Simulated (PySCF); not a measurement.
```xyz
12
charge -1, multiplicity 1
Se    3.1958    0.2853    0.0609
C     1.3229    0.1177    0.0236
C     0.5127    1.2487   -0.0126
C    -0.8610    1.1237   -0.0397
C    -1.4536   -0.1295   -0.0304
C    -0.6499   -1.2584    0.0055
C     0.7243   -1.1387    0.0325
H     0.9760    2.2253   -0.0195
H    -1.4820    2.0123   -0.0681
H    -2.5327   -0.2260   -0.0515
H    -1.1042   -2.2432    0.0129
H     1.3528   -2.0179    0.0604
```

Describe the molecule in this file.

The species is C6H5Se(-). SMILES: `[Se-]c1ccccc1`. Independent rings (smallest set): 1 of 6 members, 1 of them aromatic. The point group is C2v. All atoms lie on one plane. Coordination: 6 C trigonal planar.

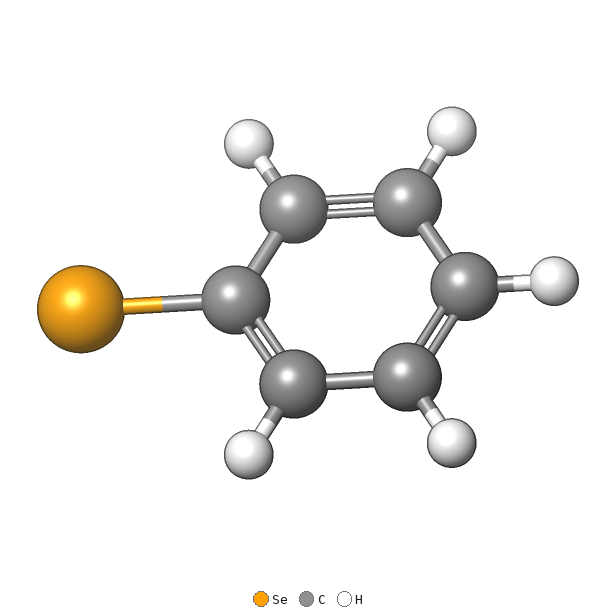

Figure made from data computed with PySCF.

Timing: the TDDFT B3LYP/def2-SVPD run behind this (12 atoms in its input) took 29 s of wall time on one thread (processor not recorded).
